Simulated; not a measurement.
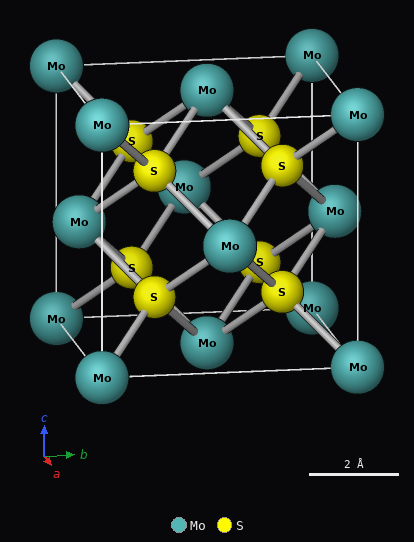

Fig. 1: The input geometry (ball-and-stick view of the cell 4 times as large as that of the calculation, set on its symmetry axes, seen slightly off an axis). An atom can appear more than once, as a periodic image. Near neighbours in the periodic cell (some may lie outside the picture): Mo has 8 S at 2.54 Å; S has 4 Mo at 2.54 Å.

## Single-point calculation, with input and output: MoS2

MoS2 (3 atoms in the cell), computed with DFT, PBEsol, plane waves, PAW, no spin polarisation.

The structure was built on a prototype by a generator. Some settings of this run were made unusual or wrong on purpose. The geometry comes from this level: r2SCAN.

## Log
```
Warning: basis.ecutwfc = 120 eV is below the records' recommended 420 eV, and the density's cutoff is lower with it unless basis.ecutrho_ratio is high enough to keep the records' density cutoff: compare with a run at a higher cutoff
scf.n_extra_bands = 4 over 13 filled bands (N_el = 26.0): the run solves 17 bands
Engine: dft, aarch64-unknown-linux-gnu
Pseudopotentials: kind: paw
Pseudopotential: Mo, paw, valence charge 14, recommended cutoff 420 eV (normal), Mo.paw
Pseudopotential: S, paw, valence charge 6, recommended cutoff 420 eV (normal), S.paw
Functional definition: PBEsol
  exchange = pbesol_x
  correlation = pbesol_c
Crystal: 3 atoms, lattice volume = 50.431 Å³
Basis set: ecut = 120 eV, 169 PW (Γ), exchange–correlation on 30×30×30 points (8 copies of the dense FFT grid, shifted against one another)
Bands: 17, of which v1, the nominal top of the filled ones, is band 13 counted from 1 (12 counted from 0)
Symmetry: 48 space group operations
Space group: Fm-3m (ITA 225), of the structure as read, at distance tolerance 3.7e-5 Å
k-points: 16 of 216
Non-local potential: Mo, projectors of the file, l = 0: 3, l = 1: 2, l = 2: 2, l = 3: 1
Non-local potential: S, projectors of the file, l = 0: 2, l = 1: 2, l = 2: 2
PAW form: soft (Blöchl's): semilocal exchange-correlation on the pseudo side does not see the compensation charge
PAW frozen core: Mo, regenerated for the run's functional, and the local potential with it (the file was generated under x = pbe(κ = 0.804, μ = 0.2195149727645171), c = pbe(β = 0.06672455060314922))
PAW frozen core: S, regenerated for the run's functional, and the local potential with it (the file was generated under x = pbe(κ = 0.804, μ = 0.2195149727645171), c = pbe(β = 0.06672455060314922))
PAW one-centre angular grid: Mo, 590 points (default); XC on 64 Gauss nodes
PAW one-centre angular grid: S, 110 points (default); XC on 64 Gauss nodes
Initial density: superposition of atomic densities (neutral atoms: chi_scale 0, normalization atom), corrected by the library's trained network
Initial wavefunctions: pseudopotential atomic-orbital guess
Functional: x = pbesol(κ = 0.804, μ = 0.12345679012345678), c = pbesol(β = 0.046)
SCF iter   1: F=—  HF=-6629.601792 eV  |F-HF|=—  |Δ(HF+E_count)|=         —  Δρ=2.21e-1  dr2=2.60e1  ethr=1.77e-3  ⟨swp⟩=6.1  Hψ=1423  notcnv=0
preconditioner: auto → LDOS  [metal: Δε(μ)=0.044 eV  Ē_g=9.841 eV  σ=0.020 eV  W_gap=0.47  n_scr=14 (ndim 8)  ℏωp=22.2 eV  f_vac=0.027  D(μ)=5.34/eV (n_scr^D=64)  β→1.0]
SCF iter   2: F=—  HF=-6617.922042 eV  |F-HF|=—  |Δ(HF+E_count)|=    1.17e1  Δρ=5.83e-2  dr2=8.61e-1  ethr=1.77e-3  ⟨swp⟩=3.9  Hψ=935  notcnv=0
SCF iter   3: F=—  HF=-6618.075381 eV  |F-HF|=—  |Δ(HF+E_count)|=   1.53e-1  Δρ=2.06e-2  dr2=3.75e-1  ethr=1.77e-3  ⟨swp⟩=2.0  Hψ=656  notcnv=0
SCF iter   4: F=—  HF=-6618.025102 eV  |F-HF|=—  |Δ(HF+E_count)|=   5.03e-2  Δρ=1.02e-2  dr2=3.60e-2  ethr=1.44e-3  ⟨swp⟩=2.1  Hψ=349  notcnv=0
SCF iter   5: F=—  HF=-6618.026357 eV  |F-HF|=—  |Δ(HF+E_count)|=   1.26e-3  Δρ=1.62e-3  dr2=4.89e-4  ethr=1.39e-4  ⟨swp⟩=2.8  Hψ=582  notcnv=0
SCF iter   6: F=—  HF=-6618.026757 eV  |F-HF|=—  |Δ(HF+E_count)|=   4.00e-4  Δρ=2.72e-4  dr2=2.39e-5  ethr=1.88e-6  ⟨swp⟩=2.2  Hψ=395  notcnv=0
SCF iter   7: F=—  HF=-6618.030060 eV  |F-HF|=—  |Δ(HF+E_count)|=   3.30e-3  Δρ=4.03e-5  dr2=3.89e-7  ethr=9.20e-8  ⟨swp⟩=2.0  Hψ=417  notcnv=0
SCF iter   8: F=—  HF=-6618.030060 eV  |F-HF|=—  |Δ(HF+E_count)|=   4.18e-8  Δρ=1.89e-5  dr2=2.55e-7  ethr=3.85e-10  ⟨swp⟩=5.0  Hψ=1191  notcnv=0
SCF iter   9: F=-6618.030060 eV  HF=-6618.030060 eV  |F-HF|=2.69e-10  |Δ(HF+E_count)|=   5.30e-8  Δρ=9.06e-7  dr2=6.63e-10  ethr=3.85e-10  ⟨swp⟩=2.9  Hψ=940  notcnv=0
SCF 1 converged in 9 iterations: F = -6618.030060 eV  dr2 = 6.63e-10
  greatest PAW one-centre occupation: 1.409 electrons in one spin orbital (limit 2), on the Mo atom at site 0 (counted from 0), in its partial waves of l = 1
SCF converged after 9 iterations
Free energy (F): -6618.030060 eV
Harris-Foulkes:  -6618.030060 eV  (|F-HF|=2.69e-10)
Internal energy: -6618.025842 eV  (E = F + TS)
E sigma→0 (E₀):  -6618.027951 eV
Entropy (-TS):   -0.004218 eV (-1.406 meV/atom)
Fermi energy:    12.691396 eV
--- Per-component energies (eV) ---
  E_band       = -154.357179
  E_kinetic    = 636.436161
  E_local      = -1223.549799  (includes V_loc(G=0)·N_el)
  E_nonlocal   = 161.859177
  E_hartree    = 396.595858
  E_xc         = -372.163971
  E_vxc        = -400.683939  (∫ρ·V_xc dr)
  E_paw        = -4281.979757  (= ΣΔE_a)
  E_vpaw       = -121.608582  (= ΣTr[D̂ρ^β])
  E_aug_tail   = -0.001608  (compensation charges beyond the density's cutoff)
  E_ewald      = -1935.555101
  E_core_change = 0.333198  (= ΣΔE_core)
  E_smearing   = -0.004218  (= −TS)
  E_closure    = -0.000000  (closes the sum)
  Σ components = -6618.030060   (vs F -6618.030060, Δ=0.00e0)
--- Forces (eV/Å), atoms counted from 1 ---
  atom   1  Mo    -0.00000000     0.00000000     0.00000000
  atom   2  S      0.00000000    -0.00000000    -0.00000000
  atom   3  S      0.00000000     0.00000000     0.00000000
  max |Σ_I F_I| component: 5.55e-17 eV/Å
--- Stress (GPa, compression-positive) ---
       18.937917       0.000000      -0.000000
       -0.000000      18.937917      -0.000000
       -0.000000       0.000000      18.937917
  P = ⅓ Tr σ = 18.9379 GPa (189.379 kbar)
--- Band table (eV; the first three rows and the last of 16) ---
  k-point 0: bands = ["-58.8702", "-28.3475", "-28.3475", "-28.3475", "-3.0093", "1.8533", "5.8888", "5.8888", "5.8888", "10.3600", "10.3600", "11.9544", "11.9544", "11.9544", "16.6623", "16.6623", "16.6623"]
  k-point 1: bands = ["-58.4782", "-27.3040", "-27.3040", "-27.1392", "-2.6933", "1.3433", "6.2870", "6.2870", "7.0098", "10.5070", "10.5070", "10.9969", "12.7884", "12.7884", "15.4966", "16.6360", "16.6360"]
  k-point 2: bands = ["-58.4806", "-27.4285", "-27.4285", "-26.8741", "-1.8723", "0.3115", "6.6813", "6.6813", "8.7095", "9.1862", "9.7308", "9.7308", "12.4966", "12.4966", "14.7341", "16.5998", "16.5998"]
  k-point 15: bands = ["-58.3026", "-27.0402", "-26.9378", "-26.5807", "-0.5882", "-0.3365", "5.1414", "6.4571", "8.1878", "9.4100", "9.5361", "12.2806", "13.1925", "13.4371", "14.7006", "15.5298", "17.4220"]
```

This output came from the following input.

## Input file
```yaml
crystal:
  lattice:
    - [0.0, 2.9323968606, 2.9323968606]
    - [2.9323968606, 0.0, 2.9323968606]
    - [2.9323968606, 2.9323968606, 0.0]
  atoms:
    - { symbol: Mo, position: [0.0, 0.0, 0.0] }
    - { symbol: S, position: [0.25, 0.25, 0.25] }
    - { symbol: S, position: [0.75, 0.75, 0.75] }
kpoints:
  mp_grid: { grid: [6, 6, 6] }
hamiltonian:
  xc: pbesol
scf:
  occupations: { method: fermi_dirac, width: 0.02 }
  n_extra_bands: 4
  max_iter: 50
output:
  forces: true
  stress: true
  eigenvalues: true
basis:
  ecutwfc: 120
```

Launched with:
```bash
dft run input.yaml --threads 4 --pin off --max-ram 3686MiB --backend cpu --events-out ev --progress --plain --runs-dir out
```

## What the run reported

- outcome: converged
- space group (tolerance 0.01 Å): Fm-3m (225)
- electrons treated: 26
- free energy: −6618.0301 eV
- Fermi energy: 12.691 eV
- band gap: none (metallic)
- pressure: 18.94 GPa
- largest force (length of the vector): under 0.001 eV/Å
- hardware: 4 threads of Arm Neoverse N1, 112 GiB of memory available, shared host
- peak memory: 0.26 GiB

Some settings of this run were drawn to be unusual or wrong. It converged; results that depend on the unusual settings are not reference values. Warnings of the run: the cutoff is below the recommended one.

Cost: the run behind this (3 atoms in its input) needed 0.49 s of wall time on 4 threads of Arm Neoverse N1. The machine was shared, so the time is rough. The program was a development build.
